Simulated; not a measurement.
# Sc2Nb: one candidate structure, part 3 of 3

Aim: relax Sc2Nb from this start, MoSi2 (C11b) type (I4/mmm, No. 139), and see where it ends.

DFT PBE, scalar-relativistic, plane waves, PAW. The steps go on from the part before.

## 4. Relaxing cell and atoms

input.yaml

```yaml
crystal:
  lattice:
    - [-1.8272881708, 1.8272881708, 4.8314522196]
    - [1.8272881708, -1.8272881708, 4.8314522196]
    - [1.8272881708, 1.8272881708, -4.8314522196]
  atoms:
    - { symbol: Sc, position: [0.6569024233, 0.6569024233, 0.0] }
    - { symbol: Sc, position: [0.3430975767, 0.3430975767, 0.0] }
    - { symbol: Nb, position: [0.0, 0.0, 0.0] }
basis:
  ecutwfc: 420
kpoints:
  mp_grid: { grid: [18, 18, 18] }
hamiltonian:
  xc: pbe
scf:
  occupations: { method: gaussian, width: 0.1 }
output:
  forces: true
  stress: true
  eigenvalues: true
  write_density: true
  write_potential: true
  elf: true
  volumetric_format: npy
relax:
  adjacent_minimum: "off"
  f_tol: 0.01
  max_steps: 80
  cell: { stress_tol: 0.05 }
```

Started as:

```
$ dft run input.yaml --threads 1 --pin off --max-ram 2560MiB --backend cpu --events-out ev --progress --plain --runs-dir out
```

Standard output:

```text
Warning: RAYON_NUM_THREADS=1 ignored (pool sized by the plan → 1); use --threads N
Engine: dft, aarch64-unknown-linux-gnu
Pseudopotentials: kind: paw
Pseudopotential: Sc, paw, valence charge 11, recommended cutoff 420 eV (normal), Sc.paw
Pseudopotential: Nb, paw, valence charge 13, recommended cutoff 420 eV (normal), Nb.paw
Functional definition: PBE
  parameter kappa = 0.804
  parameter beta = 0.06672455060314922
  exchange = pbe_x(kappa = kappa, mu = beta*pi^2/3)
  correlation = pbe_c(beta = beta)
Crystal: 3 atoms, lattice volume = 64.529 Å³
Basis set: ecut = 420 eV, 1293 PW (Γ), exchange–correlation on 80×80×80 points (8 copies of the dense FFT grid, shifted against one another)
Bands: 22, of which v1, the nominal top of the filled ones, is band 18 counted from 1 (17 counted from 0)
Symmetry: 16 space group operations
Space group: I4/mmm (ITA 139), of the structure as read, at distance tolerance 4.0e-5 Å
k-points: 480 of 5832
Non-local potential: Sc, projectors of the file, l = 0: 3, l = 1: 2, l = 2: 3, l = 3: 1
Non-local potential: Nb, projectors of the file, l = 0: 3, l = 1: 2, l = 2: 2, l = 3: 1
PAW form: soft (Blöchl's): semilocal exchange-correlation on the pseudo side does not see the compensation charge
PAW one-centre angular grid: Sc, 590 points (default); XC on 64 Gauss nodes
PAW one-centre angular grid: Nb, 590 points (default); XC on 64 Gauss nodes
Initial density: superposition of atomic densities (neutral atoms: chi_scale 0, normalization atom), corrected by the library's trained network
Initial wavefunctions: pseudopotential atomic-orbital guess
Functional: x = pbe(κ = 0.804, μ = 0.2195149727645171), c = pbe(β = 0.06672455060314922)
SCF iter   1: F=—  HF=-8823.265357 eV  |F-HF|=—  |Δ(HF+E_count)|=         —  Δρ=5.41e-3  dr2=4.93e-2  ethr=1.77e-3  ⟨swp⟩=3.9  Hψ=37383  notcnv=0
preconditioner: auto → Kerker (q_TF=auto, 2.464 Å⁻¹)  [metal: Δε(μ)=0.003 eV  Ē_g=2.583 eV  σ=0.100 eV  W_gap=0.02  n_scr=14 (ndim 8)  ℏωp=15.3 eV  f_vac=0.000  D(μ)=4.56/eV (n_scr^D=44)]
SCF iter   2: F=—  HF=-8823.262389 eV  |F-HF|=—  |Δ(HF+E_count)|=   2.97e-3  Δρ=2.54e-3  dr2=9.12e-3  ethr=1.41e-4  ⟨swp⟩=1.0  Hψ=14400  notcnv=0
SCF iter   3: F=—  HF=-8823.261590 eV  |F-HF|=—  |Δ(HF+E_count)|=   7.98e-4  Δρ=6.00e-4  dr2=3.13e-4  ethr=2.61e-5  ⟨swp⟩=1.6  Hψ=11060  notcnv=0
SCF iter   4: F=—  HF=-8823.261562 eV  |F-HF|=—  |Δ(HF+E_count)|=   2.85e-5  Δρ=8.50e-5  dr2=4.82e-6  ethr=8.94e-7  ⟨swp⟩=2.1  Hψ=13702  notcnv=0
SCF iter   5: F=—  HF=-8823.261561 eV  |F-HF|=—  |Δ(HF+E_count)|=   9.47e-7  Δρ=1.85e-5  dr2=2.59e-7  ethr=1.38e-8  ⟨swp⟩=2.6  Hψ=17769  notcnv=0
SCF iter   6: F=-8823.261561 eV  HF=-8823.261561 eV  |F-HF|=6.58e-10  |Δ(HF+E_count)|=   9.26e-9  Δρ=3.93e-6  dr2=8.58e-9  ethr=2.86e-10  ⟨swp⟩=7.8  Hψ=60918  notcnv=0
the search or the solves at the SCF's close seem to have found levels that the self-consistency loop had missed (the run counts 1). By its estimate they hold under 1e-12 electrons; where the run keeps them, the occupations were computed again with them
SCF 1 converged in 6 iterations: F = -8823.261561 eV  dr2 = 8.58e-9
relax step   1: F+E_penalty+E_count = -8823.26156074 eV  Δ(F+E_penalty+E_count) = +0.000e0 eV  max|allowed force component| = 5.576e-4 eV/Å  Δτ_max = 0.0000 Å  P = -0.093 GPa  Ω = 64.529 Å³  (6 SCF iters, dr2 threshold 1.00e-7 eV, accepted)
Crystal: 3 atoms, lattice volume = 64.385 Å³
Basis set: ecut = 420 eV, 1277 PW (Γ), exchange–correlation on 80×80×80 points (8 copies of the dense FFT grid, shifted against one another)
Initial density: handed on by an earlier stage of this run
Initial wavefunctions: those handed on with the density
iter 1 solved again at ethr=2.62e-7 eV; its pass at ethr=3.10e-3 eV (dr2=9.17e-5 eV) is discarded
SCF iter   1: F=—  HF=-8823.261823 eV  |F-HF|=—  |Δ(HF+E_count)|=         —  Δρ=2.64e-4  dr2=6.49e-5  ethr=2.62e-7  ⟨swp⟩=2.0  Hψ=60315  notcnv=0
preconditioner: auto → Kerker (q_TF=auto, 2.465 Å⁻¹)  [metal: Δε(μ)=0.002 eV  Ē_g=2.571 eV  σ=0.100 eV  W_gap=0.01  n_scr=14 (ndim 8)  ℏωp=15.3 eV  f_vac=0.000  D(μ)=4.67/eV (n_scr^D=44)]
SCF iter   2: F=—  HF=-8823.261815 eV  |F-HF|=—  |Δ(HF+E_count)|=   7.72e-6  Δρ=1.30e-4  dr2=1.06e-5  ethr=1.86e-7  ⟨swp⟩=1.6  Hψ=11025  notcnv=0
SCF iter   3: F=—  HF=-8823.261814 eV  |F-HF|=—  |Δ(HF+E_count)|=   1.23e-6  Δρ=3.90e-5  dr2=1.19e-6  ethr=3.02e-8  ⟨swp⟩=1.6  Hψ=11062  notcnv=0
iter 4 did not close the SCF: its close was put off for the readings that it lacked (scf_convergence_deferred on its scf_iter line)
SCF iter   4: F=-8823.261814 eV  HF=-8823.261814 eV  |F-HF|=2.57e-8  |Δ(HF+E_count)|=   1.61e-7  Δρ=7.07e-6  dr2=4.94e-8  ethr=3.40e-9  ⟨swp⟩=2.0  Hψ=12377  notcnv=0
iter 5 did not close the SCF: its close was put off for the readings that it lacked (scf_convergence_deferred on its scf_iter line)
SCF iter   5: F=-8823.261814 eV  HF=-8823.261814 eV  |F-HF|=3.42e-10  |Δ(HF+E_count)|=   5.86e-9  Δρ=1.68e-6  dr2=1.41e-9  ethr=1.41e-10  ⟨swp⟩=2.3  Hψ=12945  notcnv=0
SCF iter   6: F=-8823.261814 eV  HF=-8823.261814 eV  |F-HF|=1.64e-11  |Δ(HF+E_count)|=  2.36e-11  Δρ=3.54e-7  dr2=6.05e-11  ethr=4.03e-12  ⟨swp⟩=4.0  Hψ=52868  notcnv=0
SCF 2 converged in 6 iterations: F = -8823.261814 eV  dr2 = 6.05e-11
relax step   2: F+E_penalty+E_count = -8823.26181398 eV  Δ(F+E_penalty+E_count) = -2.532e-4 eV  max|allowed force component| = 1.180e-2 eV/Å  Δτ_max = 0.0002 Å  P = +0.097 GPa  Ω = 64.385 Å³  energy of the carried Pulay correction = +2.362e-5 eV  (6 SCF iters, dr2 threshold 9.83e-8 eV, accepted)
Crystal: 3 atoms, lattice volume = 64.455 Å³
iter 1 solved again at ethr=1.14e-6 eV; its pass at ethr=3.10e-3 eV (dr2=3.99e-4 eV) is discarded
SCF iter   1: F=—  HF=-8823.261962 eV  |F-HF|=—  |Δ(HF+E_count)|=         —  Δρ=3.95e-4  dr2=4.14e-4  ethr=1.14e-6  ⟨swp⟩=2.0  Hψ=59692  notcnv=0
preconditioner: auto → Kerker (q_TF=auto, 2.464 Å⁻¹)  [metal: Δε(μ)=0.005 eV  Ē_g=2.571 eV  σ=0.100 eV  W_gap=0.03  n_scr=14 (ndim 8)  ℏωp=15.3 eV  f_vac=0.000  D(μ)=4.69/eV (n_scr^D=44)]
SCF iter   2: F=—  HF=-8823.261926 eV  |F-HF|=—  |Δ(HF+E_count)|=   3.60e-5  Δρ=1.35e-4  dr2=5.15e-5  ethr=1.14e-6  ⟨swp⟩=1.2  Hψ=10658  notcnv=0
SCF iter   3: F=—  HF=-8823.261915 eV  |F-HF|=—  |Δ(HF+E_count)|=   1.06e-5  Δρ=3.79e-5  dr2=3.32e-6  ethr=1.47e-7  ⟨swp⟩=1.2  Hψ=10660  notcnv=0
SCF iter   4: F=—  HF=-8823.261915 eV  |F-HF|=—  |Δ(HF+E_count)|=   5.92e-7  Δρ=1.18e-5  dr2=1.51e-7  ethr=9.50e-9  ⟨swp⟩=1.7  Hψ=11215  notcnv=0
iter 5 did not close the SCF: its close was put off for the readings that it lacked (scf_convergence_deferred on its scf_iter line)
SCF iter   5: F=-8823.261915 eV  HF=-8823.261915 eV  |F-HF|=2.02e-10  |Δ(HF+E_count)|=   2.23e-8  Δρ=1.79e-6  dr2=1.55e-9  ethr=4.32e-10  ⟨swp⟩=2.0  Hψ=13022  notcnv=0
SCF iter   6: F=-8823.261915 eV  HF=-8823.261915 eV  |F-HF|=2.40e-10  |Δ(HF+E_count)|=  1.40e-10  Δρ=6.05e-7  dr2=3.37e-10  ethr=4.43e-12  ⟨swp⟩=4.1  Hψ=54598  notcnv=0
SCF 3 converged in 6 iterations: F = -8823.261915 eV  dr2 = 3.37e-10
relax step   3: F+E_penalty+E_count = -8823.26191455 eV  Δ(F+E_penalty+E_count) = -1.006e-4 eV  max|allowed force component| = 7.855e-3 eV/Å  Δτ_max = 0.0020 Å  P = +0.042 GPa  Ω = 64.455 Å³  energy of the carried Pulay correction = +1.168e-5 eV  (6 SCF iters, dr2 threshold 6.41e-8 eV, accepted)
Crystal: 3 atoms, lattice volume = 64.502 Å³
iter 1 solved again at ethr=2.03e-6 eV; its pass at ethr=3.10e-3 eV (dr2=7.11e-4 eV) is discarded
SCF iter   1: F=—  HF=-8823.262024 eV  |F-HF|=—  |Δ(HF+E_count)|=         —  Δρ=5.17e-4  dr2=7.33e-4  ethr=2.03e-6  ⟨swp⟩=2.5  Hψ=59310  notcnv=0
preconditioner: auto → Kerker (q_TF=auto, 2.464 Å⁻¹)  [metal: Δε(μ)=0.003 eV  Ē_g=2.570 eV  σ=0.100 eV  W_gap=0.02  n_scr=14 (ndim 8)  ℏωp=15.3 eV  f_vac=0.000  D(μ)=4.72/eV (n_scr^D=44)]
SCF iter   2: F=—  HF=-8823.261958 eV  |F-HF|=—  |Δ(HF+E_count)|=   6.57e-5  Δρ=1.78e-4  dr2=9.56e-5  ethr=2.03e-6  ⟨swp⟩=1.2  Hψ=10639  notcnv=0
SCF iter   3: F=—  HF=-8823.261939 eV  |F-HF|=—  |Δ(HF+E_count)|=   1.91e-5  Δρ=4.82e-5  dr2=6.00e-6  ethr=2.73e-7  ⟨swp⟩=1.2  Hψ=10638  notcnv=0
SCF iter   4: F=—  HF=-8823.261939 eV  |F-HF|=—  |Δ(HF+E_count)|=   4.21e-7  Δρ=1.52e-5  dr2=2.48e-7  ethr=1.71e-8  ⟨swp⟩=1.6  Hψ=11049  notcnv=0
iter 5 did not close the SCF: its close was put off for the readings that it lacked (scf_convergence_deferred on its scf_iter line)
SCF iter   5: F=-8823.261939 eV  HF=-8823.261939 eV  |F-HF|=2.22e-10  |Δ(HF+E_count)|=   4.12e-8  Δρ=2.44e-6  dr2=2.70e-9  ethr=7.09e-10  ⟨swp⟩=2.0  Hψ=13013  notcnv=0
SCF iter   6: F=-8823.261939 eV  HF=-8823.261939 eV  |F-HF|=4.44e-10  |Δ(HF+E_count)|=  1.22e-10  Δρ=7.87e-7  dr2=6.03e-10  ethr=7.72e-12  ⟨swp⟩=4.2  Hψ=54768  notcnv=0
SCF 4 converged in 6 iterations: F = -8823.261939 eV  dr2 = 6.03e-10
relax step   4: F+E_penalty+E_count = -8823.26193874 eV  Δ(F+E_penalty+E_count) = -2.418e-5 eV  max|allowed force component| = 5.537e-3 eV/Å  Δτ_max = 0.0028 Å  P = +0.023 GPa  Ω = 64.502 Å³  energy of the carried Pulay correction = +3.671e-6 eV  (6 SCF iters, dr2 threshold 1.06e-8 eV, accepted)
Initial wavefunctions: pseudopotential atomic-orbital guess (no wavefunctions were taken with the density)
iter 1 solved again at ethr=1.05e-8 eV; its pass at ethr=3.10e-3 eV (dr2=3.67e-6 eV) is discarded
SCF iter   1: F=—  HF=-8823.261937 eV  |F-HF|=—  |Δ(HF+E_count)|=         —  Δρ=1.56e-5  dr2=1.00e-8  ethr=1.05e-8  ⟨swp⟩=3.6  Hψ=71626  notcnv=0
preconditioner: auto → Kerker (q_TF=auto, 2.464 Å⁻¹)  [metal: Δε(μ)=0.002 eV  Ē_g=2.568 eV  σ=0.100 eV  W_gap=0.01  n_scr=14 (ndim 8)  ℏωp=15.3 eV  f_vac=0.000  D(μ)=4.72/eV (n_scr^D=44)]
SCF iter   2: F=—  HF=-8823.261935 eV  |F-HF|=—  |Δ(HF+E_count)|=   2.12e-6  Δρ=7.95e-6  dr2=2.28e-9  ethr=2.86e-11  ⟨swp⟩=2.0  Hψ=14572  notcnv=0
SCF iter   3: F=—  HF=-8823.261935 eV  |F-HF|=—  |Δ(HF+E_count)|=   9.87e-8  Δρ=6.50e-7  dr2=6.58e-11  ethr=6.50e-12  ⟨swp⟩=2.8  Hψ=18804  notcnv=0
iter 4 did not close the SCF: its close was put off for the readings that it lacked (scf_convergence_deferred on its scf_iter line)
SCF iter   4: F=-8823.261935 eV  HF=-8823.261935 eV  |F-HF|=3.64e-12  |Δ(HF+E_count)|=  4.66e-10  Δρ=1.07e-7  dr2=3.61e-12  ethr=1.00e-12  ⟨swp⟩=1.0  Hψ=10560  notcnv=0
iter 5 did not close the SCF: its close was put off for the readings that it lacked (scf_convergence_deferred on its scf_iter line)
SCF iter   5: F=-8823.261935 eV  HF=-8823.261935 eV  |F-HF|=0.00e0  |Δ(HF+E_count)|=    0.00e0  Δρ=1.91e-8  dr2=1.83e-13  ethr=1.00e-12  ⟨swp⟩=1.0  Hψ=10560  notcnv=0
iter 6 did not close the SCF: its close was put off for the readings that it lacked (scf_convergence_deferred on its scf_iter line)
SCF iter   6: F=-8823.261935 eV  HF=-8823.261935 eV  |F-HF|=0.00e0  |Δ(HF+E_count)|=    0.00e0  Δρ=4.22e-9  dr2=1.26e-14  ethr=1.00e-12  ⟨swp⟩=1.0  Hψ=10560  notcnv=0
iter 7 did not close the SCF: its close was put off for the readings that it lacked (scf_convergence_deferred on its scf_iter line)
SCF iter   7: F=-8823.261935 eV  HF=-8823.261935 eV  |F-HF|=3.64e-12  |Δ(HF+E_count)|=    0.00e0  Δρ=7.97e-10  dr2=5.13e-16  ethr=1.00e-12  ⟨swp⟩=1.0  Hψ=10560  notcnv=0
SCF iter   8: F=-8823.261935 eV  HF=-8823.261935 eV  |F-HF|=0.00e0  |Δ(HF+E_count)|=    0.00e0  Δρ=1.55e-10  dr2=1.10e-17  ethr=1.00e-12  ⟨swp⟩=1.0  Hψ=23040  notcnv=0
SCF 5 converged in 8 iterations: F = -8823.261935 eV  dr2 = 1.10e-17
relax step   5: F+E_penalty+E_count = -8823.26193543 eV  Δ(F+E_penalty+E_count) = +3.310e-6 eV  max|allowed force component| = 5.541e-3 eV/Å  Δτ_max = 0.0000 Å  P = +0.023 GPa  Ω = 64.502 Å³  stress off target by 3.73e-2 GPa  SCF on the basis re-selected at this cell (its energy is not comparable with the rows above)  (8 SCF iters)
basis re-selected at this cell: Δ(F+E_penalty+E_count) = +3.310e-6 eV, ΔP = -0.000 GPa vs the last step (what re-selecting the basis moved, of the pressure what is left beyond the Pulay correction that the steps carried, after the strain that the cell walked since its last selection, with what the two solves' SCF thresholds leave and, on support functions, any second-order correction that the steps lacked; it is no measure of the basis error at this ecutwfc). This SCF's stress stands 3.73e-2 GPa from its target on what of the cell is left free (relax.cell.stress_tol is 5.00e-2 GPa) and its largest allowed force component is 5.54e-3 eV/Å (relax.f_tol is 1.00e-2 eV/Å): within both
SCF converged after 8 iterations
Free energy (F): -8823.261935 eV
Harris-Foulkes:  -8823.261935 eV  (|F-HF|=0.00e0)
Internal energy: -8823.238311 eV  (E = F + TS)
E sigma→0 (E₀):  -8823.250123 eV
Entropy (-TS):   -0.023625 eV (-7.875 meV/atom)
Fermi energy:    12.074459 eV
--- Per-component energies (eV) ---
  E_band       = -411.219396
  E_kinetic    = 916.391862
  E_local      = -2409.053485  (includes V_loc(G=0)·N_el)
  E_nonlocal   = 288.121223
  E_hartree    = 802.097875
  E_xc         = -383.551754
  E_vxc        = -470.414317  (∫ρ·V_xc dr)
  E_paw        = -4984.958223  (= ΣΔE_a)
  E_vpaw       = -340.460454  (= ΣTr[D̂ρ^β])
  E_aug_tail   = 0.000026  (compensation charges beyond the density's cutoff)
  E_ewald      = -3052.285834
  E_smearing   = -0.023625  (= −TS)
  E_closure    = 0.000000  (closes the sum)
  Σ components = -8823.261935   (vs F -8823.261935, Δ=0.00e0)
--- Forces (eV/Å), atoms counted from 1 ---
  atom   1  Sc     0.00000000     0.00000000     0.00554121
  atom   2  Sc     0.00000000     0.00000000    -0.00554121
  atom   3  Nb    -0.00000000     0.00000000     0.00000000
  max |Σ_I F_I| component: 8.67e-19 eV/Å
--- Stress (GPa, compression-positive) ---
        0.016316       0.000000       0.000000
        0.000000       0.016316       0.000000
       -0.000000      -0.000000       0.037333
  P = ⅓ Tr σ = 0.0233 GPa (0.233 kbar)
--- Band table (eV; the first three rows and the last of 480) ---
  k-point 0: bands = ["-42.2075", "-36.9491", "-36.8661", "-18.3302", "-18.2609", "-18.2609", "-15.7689", "-15.5926", "-15.5926", "-15.4421", "-15.4421", "-15.3934", "6.6875", "10.5120", "10.6170", "11.4073", "11.9538", "12.6162", "13.1787", "13.1787", "14.2737", "14.2737"]
  k-point 1: bands = ["-42.2072", "-36.9480", "-36.8667", "-18.3305", "-18.2638", "-18.2627", "-15.7657", "-15.5957", "-15.5896", "-15.4515", "-15.4428", "-15.3936", "6.7776", "10.5473", "10.6521", "11.4064", "11.8720", "12.5804", "13.1095", "13.2730", "14.0427", "14.2638"]
  k-point 2: bands = ["-42.2061", "-36.9448", "-36.8684", "-18.3312", "-18.2721", "-18.2682", "-15.7579", "-15.6046", "-15.5816", "-15.4765", "-15.4447", "-15.3940", "7.0408", "10.6524", "10.7533", "11.3951", "11.7000", "12.4469", "12.9024", "13.4336", "13.6318", "14.3495"]
  k-point 479: bands = ["-42.2073", "-36.9278", "-36.8883", "-18.3191", "-18.2633", "-18.2633", "-15.6200", "-15.5912", "-15.5912", "-15.5602", "-15.4394", "-15.4394", "8.3854", "8.6684", "9.9007", "10.3230", "12.8733", "12.8733", "12.9946", "13.5044", "13.5044", "14.1517"]
--- Relaxed structure (4 steps of the walk, 4 accepted, 1 SCFs on fresh bases) ---
  F+E_penalty+E_count = -8823.26193543 eV   max|allowed force component| = 5.541e-3 eV/Å   (the final SCF, on the basis selected at the relaxed cell)
  cell:  # Å, volume = 64.5017 Å³
    - [-1.8216338367419007, 1.8216338367419007, 4.859472441885215]
    - [1.8216338367419007, -1.8216338367419007, 4.859472441885215]
    - [1.8216338367419007, 1.8216338367419007, -4.859472441885215]
  atoms:
    - { symbol: Sc, position: [0.6563909013850343, 0.6563909013850343, 6.667476013384834e-35] }
    - { symbol: Sc, position: [0.34360909861496586, 0.34360909861496586, 6.606411327766837e-35] }
    - { symbol: Nb, position: [-9.350209516088526e-22, -9.350209516087973e-22, -8.371476411409986e-36] }
```

It took 3.6 min on 1 thread of Arm Neoverse V2, shared host; peak memory 0.83 GiB.

Relaxation path:

| step | energy from step 1 (eV/cell) | largest force component (eV/Å) | pressure (GPa) | volume (Å³) |
| --- | --- | --- | --- | --- |
| 1 | 0.0000 | 0.0006 | -0.09 | 64.53 |
| 2 | -0.0003 | 0.0118 | 0.10 | 64.38 |
| 3 | -0.0004 | 0.0079 | 0.04 | 64.45 |
| 4 | -0.0004 | 0.0055 | 0.02 | 64.50 |
| 5 | -0.0004 | 0.0055 | 0.02 | 64.50 |

Step 1 is the start. Step 5 repeats the geometry before it on a plane-wave basis chosen anew for that cell, so its energy need not be comparable with the rows above.

Lengths and angles in the start's conventional setting:

|  | before | after | change |
| --- | --- | --- | --- |
| a (Å) | 3.655 | 3.643 | -0.3 % |
| b (Å) | 3.655 | 3.643 | -0.3 % |
| c (Å) | 9.663 | 9.719 | +0.6 % |
| volume (Å³/atom) | 21.51 | 21.50 | 0.0 % |
| shortest distance (Å) | 2.996 | 2.991 | -0.2 % |
| space group (0.01 Å) | I4/mmm | I4/mmm | same |

Forces and stress were held to the start's 16 operations: a distortion of lower symmetry was not tested.

The maps below are laid out on this run's own conventional cell (a, b, c = 3.643, 3.643, 9.719 Å).

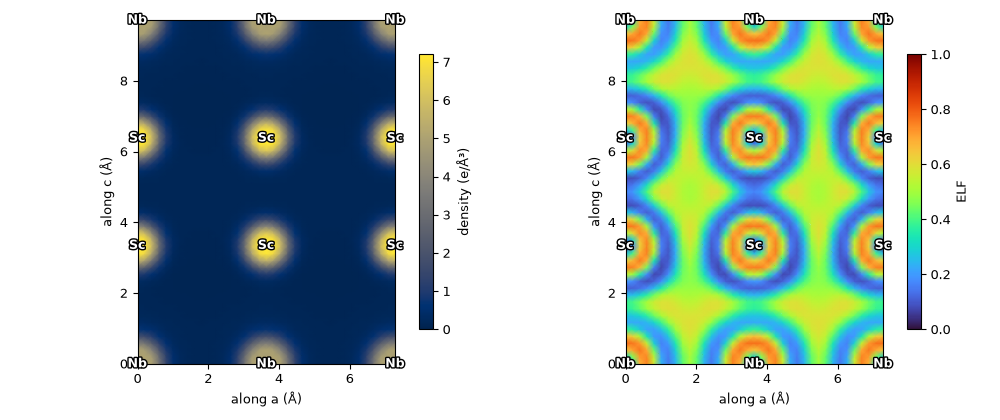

Density (left) and ELF (right) in a lattice plane of the grid's cell (edges 3.64 and 9.72 Å, at 0.000 of the third edge), which holds Sc and Nb. Only atoms in the plane are labelled. Both are smooth fields of the valence electrons: close to the nuclei they are not physical.

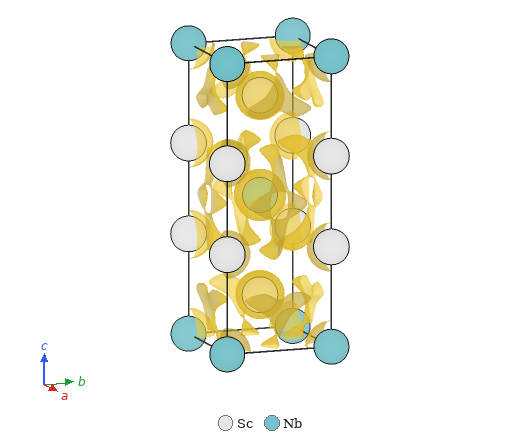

Surface of ELF = 0.54, drawn in one cell.

Outside the cores ELF peaks at 0.60 between the atoms, 1.9 Å from Sc.

## 5. Results

The summary covers parts 1 to 3. Changes of volume or cell count from the first structure of part 1.

Formation energies count from the elements, computed with the same settings in runs not shown here.

```
                          quantity                                                                      value
               cell (conventional)  a = 3.643 Å, b = 3.643 Å, c = 9.719 Å, α = 90.00°, β = 90.00°, γ = 90.00°
                       space group                                                           I4/mmm (No. 139)
                            volume                                                              21.50 Å³/atom
                   gap on the mesh                                                               none (metal)
formation energy from the elements                                                             +0.218 eV/atom
```

In words: The space group stayed I4/mmm, and from the first guess the volume went from 17.52 to 21.50 Å³/atom. The formation energy of +0.22 eV/atom is positive, so the elements lie lower than this structure; another structure of the compound can lie lower.
